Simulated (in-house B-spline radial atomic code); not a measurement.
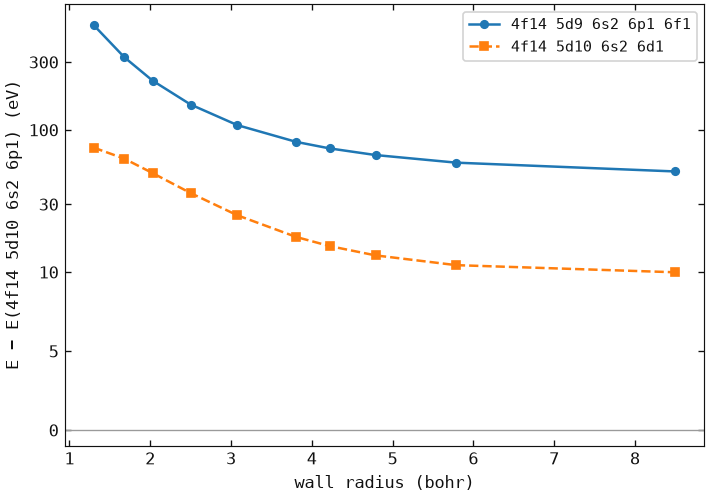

System: Bi²⁺ (Z = 83, 81 electrons), configuration [Xe] 4f14 5d10 6s2 6p1 (high spin). It is put inside a hard spherical wall of varying radius. Level of theory: non-relativistic PBE, spin-polarised, spherical fractional occupations, point nucleus, hard spherical wall, basis-set limit. Computed with an in-house B-spline radial code. The plot shows the energy of other fillings against the starting one at the same radius, on a scale that is linear within ±10 eV and logarithmic beyond.

### Which of the fillings is lower at each radius?

Against 4f14 5d10 6s2 6p1: 4f14 5d9 6s2 6p1 6f1 lies 51.0 eV above it at 8.5 bohr and never crosses it, ending at 546.2 eV at 1.3 bohr; 4f14 5d10 6s2 6d1 lies 9.99 eV above it at 8.5 bohr and never crosses it, ending at 75.0 eV at 1.3 bohr. At the tightest wall the lowest of the fillings run is 4f14 5d10 6s2 6p1; others weren't tried.

Run times: 30 timed runs behind this took 0.15 to 0.25 s of wall time each (median 0.18 s), on one thread (processor not recorded).
